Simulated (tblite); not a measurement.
**Geometry relaxation of C6H13GeN**

C6H13GeN, computed with GFN2-xTB geometry optimisation, gas phase (tblite 0.8.0).

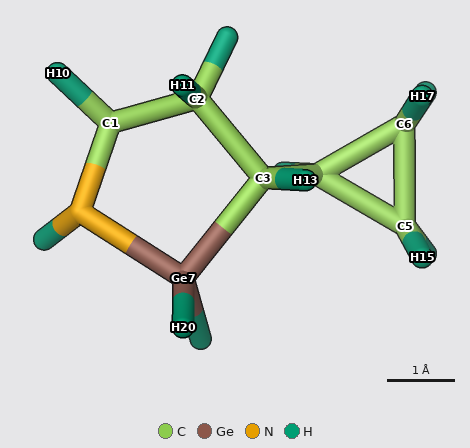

**Figure 1.** The input geometry (stick view, seen at a tilt; atoms are numbered from 1 in the order of the input). Sticks mark near contacts. Bond lengths as drawn: C–C 1.51 to 1.55 Å, C–Ge 1.92 Å, C–H 1.10 to 1.12 Å, C–N 1.46 Å, Ge–H 1.54 to 1.56 Å, Ge–N 1.85 Å and H–N 1.05 Å.

Input
```
{"job": {"xc": "GFN2-xTB", "basis": "xTB", "kind": "relax"}, "charge": 0, "multiplicity": 1}
C     -2.142900     0.598900    -0.279000
C     -0.989500     1.049900     0.617700
C      0.104100    -0.042500     0.647900
C      1.071800     0.134000    -0.537600
C      2.437000    -0.515900    -0.323900
C      2.281600     0.995700    -0.243400
Ge    -0.929400    -1.637700     0.404500
N     -2.521400    -0.783800     0.006900
H     -1.841100     0.705100    -1.343100
H     -3.032500     1.259900    -0.101100
H     -1.376200     1.182300     1.658800
H     -0.579400     2.018200     0.287500
H      0.606300    -0.057400     1.640000
H      0.707800     0.153200    -1.579900
H      2.605800    -1.003100     0.649300
H      2.918300    -0.862200    -1.256000
H      2.368700     1.401400     0.795300
H      2.679300     1.536700    -1.123900
H     -0.422900    -2.473800    -0.788400
H     -1.052400    -2.431600     1.739900
H     -2.901800    -1.210400    -0.871900
```

The first line tells a small driver script what to run in tblite; the rest is the geometry in Å.

Machine: 1 CPU thread, shared host.

Launched with:
```bash
OMP_NUM_THREADS=1 python <driver script> task.json out
```

The program's output
```
step      E/eV     max force
  0    -660.43559    1.693
  1    -660.66103    1.070
  2    -660.79456    0.667
  3    -660.84765    0.462
  4    -660.89031    0.443
  5    -660.92249    0.452
  6    -660.94852    0.460
  7    -660.96986    0.443
  8    -660.98647    0.241
  9    -660.99815    0.251
 10    -661.00763    0.259
 11    -661.01591    0.246
 12    -661.02420    0.222
 13    -661.03146    0.167
 14    -661.03593    0.122
 15    -661.03822    0.090
 16    -661.03992    0.083
 17    -661.04169    0.094
 18    -661.04348    0.103
 19    -661.04492    0.085
 20    -661.04592    0.056
 21    -661.04679    0.062
 22    -661.04769    0.074
 23    -661.04853    0.078
 24    -661.04914    0.064
 25    -661.04955    0.055
 26    -661.04987    0.050
 27    -661.05018    0.052
 28    -661.05047    0.047
 29    -661.05071    0.057
 30    -661.05097    0.046
 31    -661.05130    0.065
 32    -661.05169    0.064
 33    -661.05211    0.057
 34    -661.05252    0.062
 35    -661.05287    0.042
 36    -661.05317    0.036
 37    -661.05346    0.031
 38    -661.05375    0.044
 39    -661.05400    0.040
 40    -661.05417    0.025
 41    -661.05429    0.024
 42    -661.05438    0.021
 43    -661.05444    0.017
 44    -661.05449    0.013
 45    -661.05453    0.014
 46    -661.05457    0.014
 47    -661.05462    0.021
 48    -661.05465    0.019
 49    -661.05468    0.013
 50    -661.05471    0.012
 51    -661.05474    0.010
 52    -661.05476    0.008
 53    -661.05477    0.008
 54    -661.05478    0.009
 55    -661.05479    0.011
 56    -661.05482    0.016
 57    -661.05484    0.019
 58    -661.05487    0.017
 59    -661.05490    0.013
 60    -661.05492    0.013
 61    -661.05495    0.017
 62    -661.05499    0.021
 63    -661.05503    0.024
 64    -661.05507    0.024
 65    -661.05513    0.021
 66    -661.05519    0.016
 67    -661.05524    0.017
 68    -661.05530    0.020
 69    -661.05536    0.026
 70    -661.05542    0.020
 71    -661.05545    0.013
 72    -661.05547    0.011
 73    -661.05549    0.010
 74    -661.05550    0.010
 75    -661.05551    0.005
 76    -661.05551    0.006
 77    -661.05552    0.006
 78    -661.05552    0.007
 79    -661.05553    0.006
 80    -661.05553    0.005
 81    -661.05554    0.005
 82    -661.05555    0.007
 83    -661.05556    0.011
 84    -661.05557    0.012
 85    -661.05559    0.011
 86    -661.05560    0.009
 87    -661.05561    0.008
 88    -661.05563    0.009
 89    -661.05564    0.011
 90    -661.05566    0.009
 91    -661.05566    0.006
 92    -661.05567    0.005
 93    -661.05567    0.005
 94    -661.05568    0.005
 95    -661.05568    0.005
 96    -661.05568    0.005
 97    -661.05569    0.004
 98    -661.05569    0.007
 99    -661.05570    0.008
100    -661.05570    0.007
101    -661.05571    0.005
102    -661.05571    0.005
103    -661.05571    0.006
104    -661.05572    0.005
105    -661.05572    0.004
106    -661.05573    0.004
107    -661.05573    0.003
108    -661.05573    0.004
109    -661.05573    0.003
```

Trajectory as extended XYZ (Å, eV, eV/Å), 12 frames, from step=0 to step=109
```
21
Properties=species:S:1:pos:R:3:forces:R:3 step=0 energy=-660.43559
C    -2.1429    0.5989   -0.2790   -0.4620   0.8260  -0.4170
C    -0.9895    1.0499    0.6177   -0.0200   0.1340   0.8810
C     0.1041   -0.0425    0.6479    0.1330   0.9820  -0.6710
C     1.0718    0.1340   -0.5376    1.0180  -0.0360   1.2940
C     2.4370   -0.5159   -0.3239   -0.3860   0.7640  -0.5030
C     2.2816    0.9957   -0.2434    0.0620  -0.3670  -0.1160
Ge   -0.9294   -1.6377    0.4045   -0.3250  -1.6220   0.3600
N    -2.5214   -0.7838    0.0069    0.0390  -0.5930  -1.0650
H    -1.8411    0.7051   -1.3431   -0.1180   0.1640   0.4080
H    -3.0325    1.2599   -0.1011    0.5770  -0.4260  -0.2100
H    -1.3762    1.1823    1.6588    0.1690  -0.0890  -0.7090
H    -0.5794    2.0182    0.2875   -0.1920  -0.3200   0.0560
H     0.6063   -0.0574    1.6400    0.1010   0.3250  -0.8590
H     0.7078    0.1532   -1.5799   -0.1390  -0.0620   0.9000
H     2.6058   -1.0031    0.6493    0.0240  -0.0540  -1.0130
H     2.9183   -0.8622   -1.2560   -0.1060  -0.1990   1.0660
H     2.3687    1.4014    0.7953   -0.0380   0.0220  -1.4200
H     2.6793    1.5367   -1.1239   -0.1320   0.0150   1.1200
H    -0.4229   -2.4738   -0.7884   -0.1320  -0.0580   0.4310
H    -1.0524   -2.4316    1.7399   -0.1000   0.0350  -0.6470
H    -2.9018   -1.2104   -0.8719    0.0260   0.5600   1.1140
21
Properties=species:S:1:pos:R:3:forces:R:3 step=9 energy=-660.99815
C    -2.1363    0.6178   -0.3081    0.0970  -0.0350   0.0370
C    -1.0010    1.0493    0.6208    0.0310  -0.0120  -0.0730
C     0.1048   -0.0146    0.6281    0.0220  -0.0170   0.0180
C     1.1023    0.1472   -0.4914   -0.0340   0.0980   0.0240
C     2.4477   -0.4952   -0.3334    0.0200   0.0950  -0.0070
C     2.3091    1.0059   -0.2506    0.0590  -0.1130  -0.0390
Ge   -0.9207   -1.7004    0.4112   -0.0050   0.0350  -0.0200
N    -2.4480   -0.7872   -0.0405    0.1080   0.0310  -0.0030
H    -1.8301    0.7832   -1.3495   -0.0260  -0.0010  -0.0140
H    -3.0294    1.2217   -0.1191   -0.0020   0.0160  -0.0210
H    -1.3943    1.1569    1.6325   -0.0340  -0.0330  -0.0070
H    -0.6086    2.0133    0.2932    0.0080   0.0390   0.0530
H     0.6538    0.0317    1.5693   -0.0370   0.0090   0.0730
H     0.6407    0.1551   -1.4787    0.2160   0.0340   0.0920
H     2.6419   -1.0603    0.5750   -0.0720   0.2200  -0.0960
H     2.9305   -0.9392   -1.1959   -0.0610   0.1810   0.0260
H     2.4070    1.4883    0.7175   -0.0270  -0.1840  -0.1180
H     2.7012    1.6202   -1.0528   -0.0370  -0.1760   0.0050
H    -0.4286   -2.5916   -0.7089    0.0390  -0.0980   0.0750
H    -1.1284   -2.5208    1.6613   -0.1340  -0.0480  -0.0800
H    -3.0224   -1.1642   -0.7804   -0.1310  -0.0410   0.0750
21
Properties=species:S:1:pos:R:3:forces:R:3 step=19 energy=-661.04492
C    -2.1191    0.6203   -0.3313    0.0030  -0.0140   0.0130
C    -1.0023    1.0464    0.6176    0.0390  -0.0160  -0.0110
C     0.1082   -0.0102    0.6317    0.0100  -0.0600   0.0370
C     1.1088    0.1630   -0.4828   -0.0180   0.0340   0.0330
C     2.4554   -0.4782   -0.3413   -0.0260  -0.0080  -0.0210
C     2.3229    1.0130   -0.2576    0.0230  -0.0160  -0.0060
Ge   -0.9130   -1.7144    0.4065    0.0110   0.0820  -0.0200
N    -2.4033   -0.7832   -0.0617   -0.0480   0.0030   0.0230
H    -1.8212    0.8004   -1.3741    0.0160  -0.0140   0.0170
H    -3.0174    1.2145   -0.1331   -0.0160   0.0050  -0.0490
H    -1.4218    1.1299    1.6226   -0.0020  -0.0360  -0.0270
H    -0.6070    2.0205    0.3267    0.0070   0.0260  -0.0010
H     0.6397    0.0449    1.5831    0.0260  -0.0310   0.0190
H     0.6698    0.1837   -1.4755    0.0270  -0.0040   0.0310
H     2.6555   -1.0214    0.5723    0.0070   0.0070  -0.0430
H     2.9227   -0.9046   -1.2158    0.0190  -0.0060   0.0110
H     2.4461    1.4775    0.7104   -0.0130   0.0070  -0.0320
H     2.7069    1.6025   -1.0769   -0.0180   0.0250   0.0110
H    -0.3885   -2.6669   -0.6519    0.0400   0.0230  -0.0220
H    -1.2445   -2.5630    1.6087   -0.0400   0.0100   0.0460
H    -3.1068   -1.1576   -0.6779   -0.0460  -0.0170  -0.0100
21
Properties=species:S:1:pos:R:3:forces:R:3 step=29 energy=-661.05071
C    -2.1137    0.6157   -0.3379    0.0110   0.0110  -0.0010
C    -1.0008    1.0377    0.6201    0.0090   0.0060  -0.0010
C     0.1106   -0.0200    0.6385   -0.0010   0.0140   0.0010
C     1.1121    0.1623   -0.4751   -0.0180   0.0050   0.0020
C     2.4633   -0.4736   -0.3499   -0.0500  -0.0250  -0.0100
C     2.3259    1.0159   -0.2599   -0.0180   0.0040   0.0050
Ge   -0.9234   -1.7102    0.4070    0.0130  -0.0120   0.0100
N    -2.4179   -0.7799   -0.0514   -0.0030   0.0070   0.0040
H    -1.8007    0.7787   -1.3790    0.0260  -0.0130   0.0100
H    -3.0092    1.2223   -0.1638    0.0150   0.0080  -0.0140
H    -1.4299    1.1095    1.6218    0.0010  -0.0060  -0.0190
H    -0.6062    2.0153    0.3382    0.0020   0.0070   0.0120
H     0.6429    0.0267    1.5909   -0.0070   0.0070   0.0030
H     0.6709    0.1892   -1.4655   -0.0030  -0.0150  -0.0070
H     2.6691   -1.0195    0.5595    0.0290   0.0020  -0.0020
H     2.9258   -0.9001   -1.2268    0.0070   0.0120  -0.0050
H     2.4548    1.4807    0.7059    0.0020   0.0060   0.0150
H     2.6931    1.6138   -1.0808   -0.0060   0.0070   0.0000
H    -0.3595   -2.6474   -0.6467   -0.0130  -0.0060  -0.0070
H    -1.2824   -2.5469    1.6102    0.0080  -0.0200   0.0100
H    -3.1337   -1.1531   -0.6557   -0.0030   0.0010  -0.0040
21
Properties=species:S:1:pos:R:3:forces:R:3 step=39 energy=-661.05400
C    -2.0920    0.6149   -0.3499    0.0040   0.0070  -0.0030
C    -0.9978    1.0371    0.6269   -0.0020  -0.0120   0.0040
C     0.1086   -0.0252    0.6507    0.0150   0.0260  -0.0030
C     1.1035    0.1537   -0.4686    0.0030   0.0190  -0.0040
C     2.4624   -0.4686   -0.3607   -0.0320  -0.0230  -0.0070
C     2.3100    1.0188   -0.2604    0.0090   0.0020   0.0020
Ge   -0.9331   -1.7117    0.4192    0.0100  -0.0180   0.0140
N    -2.4250   -0.7691   -0.0357    0.0100   0.0020  -0.0100
H    -1.7429    0.7453   -1.3839   -0.0010  -0.0010  -0.0010
H    -2.9803    1.2412   -0.2173    0.0010  -0.0020  -0.0090
H    -1.4451    1.0962    1.6211    0.0060   0.0130  -0.0060
H    -0.6017    2.0194    0.3605    0.0050  -0.0350   0.0100
H     0.6432    0.0285    1.6009    0.0030  -0.0210   0.0110
H     0.6565    0.1757   -1.4567   -0.0040  -0.0010   0.0000
H     2.6945   -1.0174    0.5404    0.0000   0.0010   0.0080
H     2.9178   -0.8807   -1.2482    0.0040  -0.0020  -0.0050
H     2.4445    1.4744    0.7091   -0.0080   0.0190   0.0100
H     2.6661    1.6273   -1.0781   -0.0090   0.0100  -0.0100
H    -0.3696   -2.6391   -0.6462   -0.0200   0.0050   0.0120
H    -1.2864   -2.5631    1.6166   -0.0020   0.0120  -0.0180
H    -3.1424   -1.1406   -0.6401    0.0080  -0.0020   0.0050
21
Properties=species:S:1:pos:R:3:forces:R:3 step=49 energy=-661.05468
C    -2.0832    0.6144   -0.3536   -0.0040  -0.0050  -0.0020
C    -0.9949    1.0351    0.6304   -0.0040  -0.0040  -0.0050
C     0.1103   -0.0274    0.6558   -0.0020  -0.0010  -0.0010
C     1.1001    0.1546   -0.4667    0.0020   0.0080   0.0000
C     2.4589   -0.4662   -0.3633    0.0020  -0.0010  -0.0010
C     2.3052    1.0221   -0.2611    0.0120  -0.0040   0.0000
Ge   -0.9326   -1.7128    0.4230   -0.0100  -0.0080   0.0000
N    -2.4205   -0.7676   -0.0363   -0.0040  -0.0030   0.0030
H    -1.7267    0.7388   -1.3857    0.0070   0.0070   0.0010
H    -2.9713    1.2428   -0.2317    0.0010   0.0040   0.0040
H    -1.4475    1.0968    1.6219    0.0050   0.0030  -0.0030
H    -0.5927    2.0147    0.3659   -0.0010  -0.0040   0.0050
H     0.6460    0.0206    1.6059    0.0020   0.0010  -0.0010
H     0.6495    0.1769   -1.4532   -0.0040  -0.0020   0.0020
H     2.6944   -1.0154    0.5368   -0.0010   0.0050   0.0030
H     2.9134   -0.8769   -1.2521    0.0030   0.0030  -0.0020
H     2.4399    1.4794    0.7081   -0.0030   0.0010  -0.0020
H     2.6565    1.6323   -1.0799   -0.0060   0.0000  -0.0030
H    -0.3815   -2.6413   -0.6448    0.0040  -0.0090  -0.0010
H    -1.2919   -2.5632    1.6169   -0.0030   0.0000   0.0050
H    -3.1403   -1.1406   -0.6367    0.0070   0.0080  -0.0030
21
Properties=species:S:1:pos:R:3:forces:R:3 step=59 energy=-661.05490
C    -2.0802    0.6151   -0.3528   -0.0010  -0.0020  -0.0050
C    -0.9931    1.0323    0.6334    0.0010   0.0020  -0.0030
C     0.1104   -0.0317    0.6567   -0.0030  -0.0060   0.0030
C     1.0988    0.1535   -0.4668   -0.0010   0.0040   0.0020
C     2.4594   -0.4634   -0.3649    0.0030   0.0020   0.0030
C     2.3018    1.0244   -0.2632    0.0070  -0.0020   0.0000
Ge   -0.9355   -1.7163    0.4241   -0.0100   0.0080  -0.0040
N    -2.4214   -0.7669   -0.0389    0.0020  -0.0010  -0.0070
H    -1.7193    0.7413   -1.3831    0.0000   0.0000  -0.0060
H    -2.9668    1.2463   -0.2333   -0.0010  -0.0050   0.0090
H    -1.4458    1.0958    1.6246    0.0030  -0.0050  -0.0010
H    -0.5883    2.0103    0.3687    0.0000   0.0090   0.0070
H     0.6466    0.0147    1.6066    0.0060  -0.0010  -0.0020
H     0.6464    0.1766   -1.4524   -0.0010  -0.0080  -0.0010
H     2.6950   -1.0099    0.5369    0.0060  -0.0010  -0.0010
H     2.9162   -0.8736   -1.2528   -0.0040   0.0020   0.0010
H     2.4380    1.4835    0.7050   -0.0060   0.0000  -0.0020
H     2.6484    1.6347   -1.0840   -0.0020   0.0010   0.0000
H    -0.3846   -2.6523   -0.6384   -0.0020   0.0020   0.0030
H    -1.2984   -2.5609    1.6213   -0.0030   0.0020   0.0030
H    -3.1364   -1.1365   -0.6472    0.0050  -0.0010   0.0020
21
Properties=species:S:1:pos:R:3:forces:R:3 step=69 energy=-661.05536
C    -2.0720    0.6202   -0.3535   -0.0040  -0.0030  -0.0010
C    -0.9872    1.0261    0.6403   -0.0050  -0.0020   0.0030
C     0.1129   -0.0412    0.6585   -0.0100  -0.0210   0.0110
C     1.0976    0.1441   -0.4673   -0.0080   0.0060   0.0030
C     2.4654   -0.4561   -0.3667    0.0010   0.0050   0.0000
C     2.2905    1.0304   -0.2704    0.0120  -0.0060  -0.0040
Ge   -0.9442   -1.7196    0.4299   -0.0050   0.0110  -0.0160
N    -2.4192   -0.7640   -0.0553    0.0100   0.0020  -0.0010
H    -1.7091    0.7553   -1.3820    0.0040   0.0040   0.0010
H    -2.9575    1.2519   -0.2290   -0.0020   0.0010   0.0010
H    -1.4430    1.0808    1.6305   -0.0070  -0.0080   0.0070
H    -0.5803    2.0069    0.3889    0.0040   0.0010  -0.0070
H     0.6525   -0.0009    1.6067    0.0030   0.0130   0.0040
H     0.6432    0.1565   -1.4520   -0.0010  -0.0040  -0.0050
H     2.7133   -0.9964    0.5356    0.0000   0.0010  -0.0070
H     2.9204   -0.8636   -1.2569    0.0080  -0.0010   0.0100
H     2.4230    1.4945    0.6961   -0.0050  -0.0040  -0.0080
H     2.6275    1.6419   -1.0941    0.0010   0.0020  -0.0010
H    -0.3962   -2.6751   -0.6157    0.0000   0.0020  -0.0040
H    -1.3227   -2.5461    1.6348   -0.0030   0.0000   0.0070
H    -3.1238   -1.1285   -0.6788    0.0080   0.0010   0.0070
21
Properties=species:S:1:pos:R:3:forces:R:3 step=79 energy=-661.05553
C    -2.0687    0.6227   -0.3536    0.0000   0.0010  -0.0010
C    -0.9857    1.0226    0.6444    0.0000   0.0010   0.0010
C     0.1137   -0.0457    0.6604   -0.0020  -0.0050   0.0020
C     1.0965    0.1398   -0.4677   -0.0010  -0.0010   0.0010
C     2.4678   -0.4534   -0.3673   -0.0010   0.0000   0.0010
C     2.2857    1.0322   -0.2749    0.0020  -0.0010  -0.0010
Ge   -0.9472   -1.7207    0.4311    0.0050   0.0000  -0.0040
N    -2.4164   -0.7627   -0.0630    0.0010   0.0010   0.0010
H    -1.7035    0.7641   -1.3803    0.0000   0.0000  -0.0020
H    -2.9543    1.2540   -0.2267   -0.0010   0.0010  -0.0010
H    -1.4442    1.0723    1.6338    0.0000  -0.0010   0.0030
H    -0.5764    2.0036    0.3975   -0.0020   0.0040   0.0010
H     0.6548   -0.0029    1.6077    0.0020  -0.0020  -0.0010
H     0.6408    0.1461   -1.4521    0.0010  -0.0010   0.0000
H     2.7200   -0.9906    0.5355   -0.0020   0.0030   0.0000
H     2.9256   -0.8606   -1.2563   -0.0010  -0.0010   0.0030
H     2.4156    1.4986    0.6906   -0.0010   0.0030  -0.0030
H     2.6190    1.6441   -1.0998    0.0000  -0.0010  -0.0020
H    -0.4012   -2.6824   -0.6097    0.0010   0.0020   0.0000
H    -1.3330   -2.5382    1.6402    0.0000  -0.0040   0.0010
H    -3.1179   -1.1261   -0.6900    0.0000   0.0020  -0.0010
21
Properties=species:S:1:pos:R:3:forces:R:3 step=89 energy=-661.05564
C    -2.0655    0.6257   -0.3527    0.0000   0.0000   0.0010
C    -0.9851    1.0210    0.6497    0.0030   0.0010   0.0010
C     0.1142   -0.0472    0.6618    0.0000  -0.0060   0.0010
C     1.0949    0.1364   -0.4685    0.0010  -0.0020   0.0010
C     2.4679   -0.4521   -0.3633   -0.0030  -0.0010  -0.0010
C     2.2812    1.0335   -0.2819    0.0070  -0.0020   0.0010
Ge   -0.9479   -1.7209    0.4300    0.0060  -0.0070  -0.0060
N    -2.4140   -0.7604   -0.0675   -0.0050  -0.0030   0.0030
H    -1.6975    0.7704   -1.3781    0.0010   0.0000   0.0000
H    -2.9515    1.2565   -0.2266    0.0000   0.0030   0.0030
H    -1.4450    1.0641    1.6388   -0.0030   0.0010   0.0010
H    -0.5769    2.0041    0.4099    0.0040   0.0040  -0.0030
H     0.6580   -0.0065    1.6076   -0.0020   0.0030   0.0010
H     0.6390    0.1350   -1.4529    0.0010  -0.0020   0.0020
H     2.7198   -0.9825    0.5437    0.0010   0.0060  -0.0030
H     2.9283   -0.8646   -1.2485   -0.0040  -0.0010   0.0020
H     2.4103    1.5079    0.6797   -0.0020   0.0040  -0.0010
H     2.6123    1.6396   -1.1121    0.0010   0.0010   0.0010
H    -0.3996   -2.6820   -0.6109   -0.0030   0.0050   0.0050
H    -1.3369   -2.5401    1.6376   -0.0010   0.0000  -0.0030
H    -3.1151   -1.1210   -0.6963   -0.0030  -0.0030  -0.0030
21
Properties=species:S:1:pos:R:3:forces:R:3 step=99 energy=-661.05570
C    -2.0643    0.6269   -0.3516    0.0010   0.0010   0.0010
C    -0.9846    1.0202    0.6523    0.0030   0.0010   0.0010
C     0.1142   -0.0485    0.6634    0.0020   0.0000  -0.0020
C     1.0943    0.1343   -0.4677    0.0010   0.0000   0.0010
C     2.4685   -0.4511   -0.3610   -0.0030  -0.0020   0.0000
C     2.2794    1.0344   -0.2858    0.0010   0.0000   0.0000
Ge   -0.9485   -1.7212    0.4284    0.0010  -0.0070   0.0030
N    -2.4145   -0.7595   -0.0686   -0.0010  -0.0020   0.0010
H    -1.6950    0.7722   -1.3763    0.0000   0.0020  -0.0010
H    -2.9494    1.2589   -0.2253   -0.0020  -0.0010   0.0000
H    -1.4455    1.0620    1.6410   -0.0010   0.0000   0.0000
H    -0.5751    2.0034    0.4146    0.0000   0.0020  -0.0040
H     0.6583   -0.0077    1.6090   -0.0010  -0.0020  -0.0010
H     0.6382    0.1276   -1.4520    0.0010  -0.0010   0.0030
H     2.7222   -0.9762    0.5484    0.0020   0.0000  -0.0010
H     2.9278   -0.8677   -1.2448    0.0020   0.0030   0.0030
H     2.4075    1.5138    0.6734    0.0010  -0.0010   0.0010
H     2.6096    1.6375   -1.1185   -0.0030   0.0010  -0.0020
H    -0.3991   -2.6806   -0.6129   -0.0010   0.0030   0.0000
H    -1.3393   -2.5425    1.6339   -0.0010   0.0000  -0.0030
H    -3.1135   -1.1195   -0.7004   -0.0010   0.0010   0.0000
21
Properties=species:S:1:pos:R:3:forces:R:3 step=109 energy=-661.05573
C    -2.0637    0.6278   -0.3506    0.0010   0.0000   0.0000
C    -0.9835    1.0202    0.6532    0.0010  -0.0010   0.0000
C     0.1142   -0.0499    0.6652    0.0010   0.0000  -0.0010
C     1.0944    0.1315   -0.4659    0.0000   0.0010   0.0000
C     2.4701   -0.4503   -0.3589   -0.0010  -0.0010   0.0000
C     2.2775    1.0351   -0.2883   -0.0010   0.0010   0.0000
Ge   -0.9495   -1.7219    0.4278   -0.0010  -0.0020   0.0020
N    -2.4145   -0.7586   -0.0690    0.0000  -0.0010   0.0000
H    -1.6947    0.7743   -1.3753   -0.0010   0.0000  -0.0010
H    -2.9490    1.2595   -0.2234    0.0010   0.0010   0.0000
H    -1.4445    1.0631    1.6418    0.0010   0.0010   0.0000
H    -0.5731    2.0028    0.4142    0.0010  -0.0010   0.0000
H     0.6577   -0.0099    1.6112    0.0000   0.0000  -0.0010
H     0.6380    0.1209   -1.4500    0.0010  -0.0010   0.0010
H     2.7269   -0.9714    0.5518    0.0000  -0.0010   0.0000
H     2.9295   -0.8684   -1.2419    0.0010   0.0010   0.0010
H     2.4068    1.5178    0.6692   -0.0020   0.0000   0.0010
H     2.6040    1.6363   -1.1238    0.0000   0.0010   0.0000
H    -0.3998   -2.6781   -0.6160    0.0010  -0.0010  -0.0010
H    -1.3431   -2.5464    1.6301    0.0010   0.0000  -0.0010
H    -3.1127   -1.1176   -0.7022   -0.0020   0.0000   0.0010
```

Results in brief

```json
{"quantity": "outcome", "value": "converged"}
{"quantity": "total energy", "value": "−661.0557 eV"}
{"quantity": "wall time", "value": "0.73 s"}
{"quantity": "peak memory", "value": "0.18 GiB"}
```

Hardware used: one thread of Arm Neoverse V2. The machine was shared with other jobs.
